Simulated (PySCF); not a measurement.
**C5H10O2Si: excited-state calculation**

C5H10O2Si, SMILES C1CC1[C@H]1CO[SiH2]O1, computed with TDDFT PBE0/def2-SVPD, vertical, gas phase, core orbitals frozen in the response (PySCF 2.14.0).

The geometry comes from this level: GFN2-xTB. It belongs to a series of runs on one base structure; here: PBE0/def2-SVPD; 6 states.

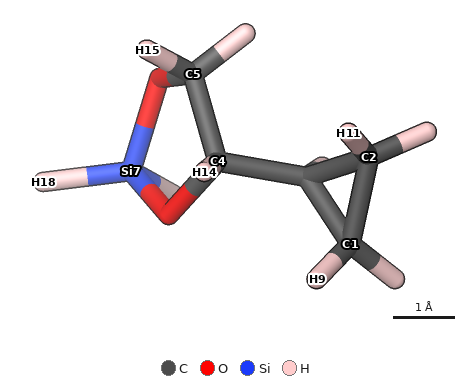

*The structure as given in the input (stick view, seen at a tilt; atoms are numbered from 1 in the order of the input).*

Bond lengths as drawn: C–C 1.50 to 1.55 Å, C–H 1.08 to 1.10 Å, C–O 1.40 to 1.41 Å, H–Si 1.45 Å and O–Si 1.64 Å.

The input:
```
{"job": {"kind": "uv", "xc": "PBE0", "basis": "def2-SVPD", "nstates": 6, "ntriplets": 5, "tda": false}, "charge": 0, "multiplicity": 1}
C     -2.046263     0.956900    -0.153137
C     -2.159911    -0.535468    -0.192504
C     -0.820602     0.117717    -0.351247
C      0.207980     0.009790     0.748366
C      1.085988    -1.251851     0.569232
O      2.253678    -0.872413    -0.098216
Si     2.503640     0.746447    -0.002548
O      1.078586     1.112716     0.714887
H     -2.167755     1.453383     0.797221
H     -2.417342     1.525407    -0.991552
H     -2.363868    -1.055936     0.731236
H     -2.610971    -0.996981    -1.057546
H     -0.368404     0.117661    -1.335759
H     -0.285669     0.004203     1.726709
H      1.353620    -1.674504     1.543223
H      0.569557    -2.012328    -0.021445
H      2.615277     1.259151    -1.357902
H      3.563699     1.102423     0.925048
```

The first line tells a small driver script what to run in PySCF; the rest is the geometry in Å.

Command:
```bash
OMP_NUM_THREADS=1 python <driver script> task.json out
```

The program's output:
```
coarse grid: 15432 points
cycle   1  E = -635.4369311176  dE =  1.335e+00  |g| = 8.518e-01  |ddm| = 8.128e+00
cycle   2  E = -635.2474778124  dE =  1.895e-01  |g| = 1.314e+00  |ddm| = 3.738e+00
cycle   3  E = -635.5773399757  dE = -3.299e-01  |g| = 8.278e-02  |ddm| = 2.136e+00
cycle   4  E = -635.5784181388  dE = -1.078e-03  |g| = 4.312e-02  |ddm| = 2.425e-01
cycle   5  E = -635.5788804031  dE = -4.623e-04  |g| = 6.833e-03  |ddm| = 9.546e-02
cycle   6  E = -635.5788895496  dE = -9.147e-06  |g| = 2.479e-03  |ddm| = 2.329e-02
final grid: 144104 points
cycle   7  E = -635.6770997332  dE = -3.946e-05  |g| = 1.219e-02  |ddm| = 2.186e-01
cycle   8  E = -635.6770645757  dE =  3.516e-05  |g| = 1.828e-02  |ddm| = 5.341e-02
cycle   9  E = -635.6771297545  dE = -6.518e-05  |g| = 1.271e-03  |ddm| = 3.240e-02
cycle  10  E = -635.6771301206  dE = -3.661e-07  |g| = 2.363e-04  |ddm| = 2.665e-03
cycle  11  E = -635.6771301311  dE = -1.044e-08  |g| = 1.064e-04  |ddm| = 8.012e-04
cycle  12  E = -635.6771301332  dE = -2.108e-09  |g| = 3.413e-05  |ddm| = 2.329e-04
cycle  13  E = -635.6771301334  dE = -2.278e-10  |g| = 6.851e-06  |ddm| = 7.923e-05
```

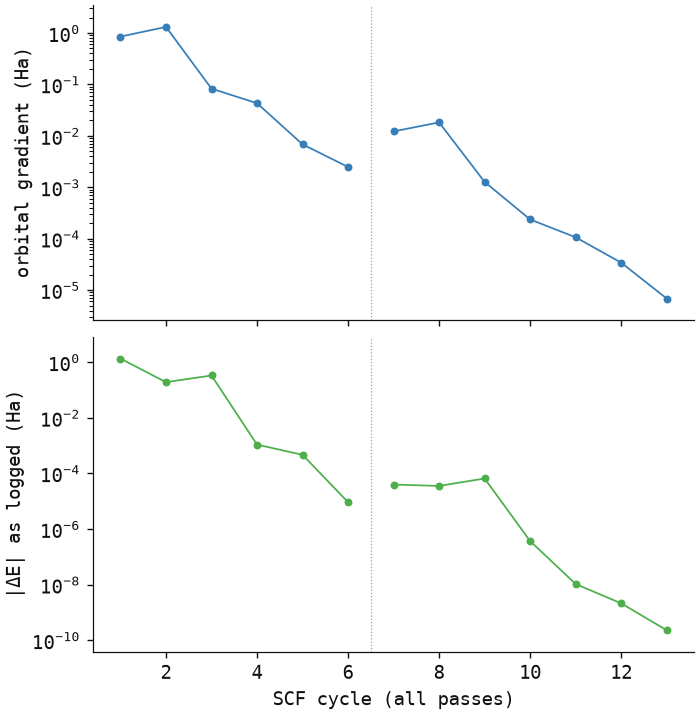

*Convergence of the self-consistent field: orbital gradient and size of the energy change against the SCF cycle. The dotted line marks the change from a coarse to the final integration grid.*

The first 6 cycles use a coarse grid, the final grid takes over at cycle 7, and the field converges after 13 cycles in all.

```
converged SCF energy = -635.6771301334

Static polarisability (au): isotropic 83.395, principal 72.690 80.107 97.387

Singlet excitations
state   eV       nm        f      main configurations
  1   6.9315    178.9   0.00054   H->L 0.59, H-1->L 0.30
  2   7.0531    175.8   0.00284   H-1->L 0.64, H->L 0.31
  3   7.3243    169.3   0.01870   H->L+1 0.91
  4   7.4102    167.3   0.00723   H-1->L+1 0.90
  5   7.7361    160.3   0.01054   H-2->L 0.86
  6   7.8519    157.9   0.00419   H->L+2 0.78

Triplet excitations (Tamm-Dancoff, eV): 6.6007 6.8509 7.0809 7.2487 7.6062
```

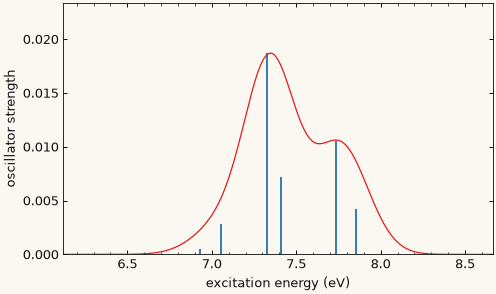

*Computed excitations as sticks (degenerate states added up, dark ones marked on the axis), with a Gaussian envelope of 0.35 eV full width at half maximum, scaled to the tallest.*

Of the 6 states the lowest lies at 6.93 eV (f = 0.001); the strongest line is at 7.32 eV, or 169 nm (f = 0.019).

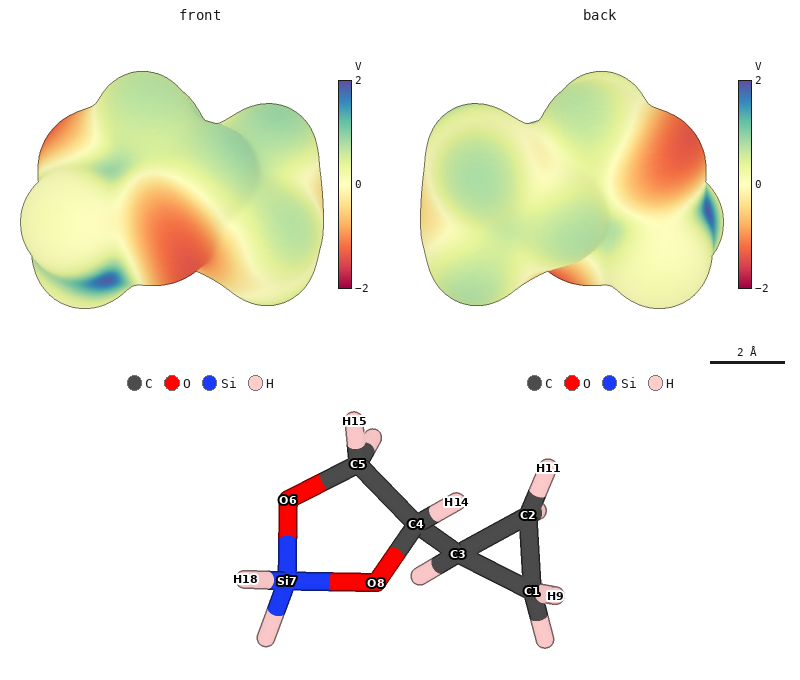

*The molecular electrostatic potential painted on the density surface at 0.002 e/bohr³, seen at a tilt and from behind; red is negative and blue positive. The bare structure is drawn below in the same view.*

Its dipole moment is 1.02 D.

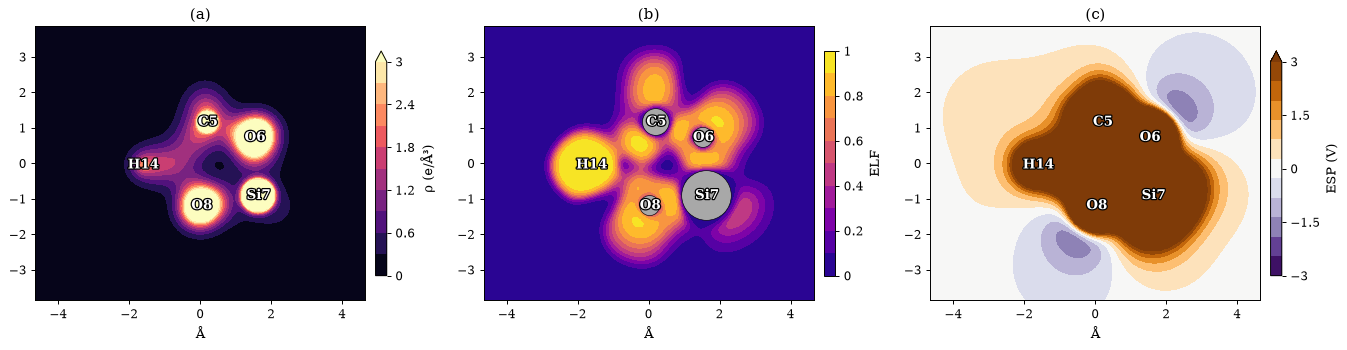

*(a) total electron density; (b) ELF; (c) molecular electrostatic potential on the plane of atoms C5, O6 and Si7. Grey discs, where drawn, cover atomic cores.*

The plane passes through C, O, Si and H nuclei.

Key numbers:

| quantity | value |
| --- | --- |
| outcome | converged |
| total energy | −635.677130 hartree |
| HOMO | −7.91 eV |
| LUMO | 0.36 eV |
| dipole moment | 1.02 D |
| mean polarisability | 83.39 a.u. |
| lowest singlet excitation | 6.93 eV |
| hardware | 1 CPU thread, shared host |
| wall time | 83 s |
| peak memory | 1 GiB |

Remarks:

Settings chosen away from the usual ones: PBE0/def2-SVPD; 6 states.

Hardware: one thread of Arm Neoverse V1. The machine was shared with other jobs.
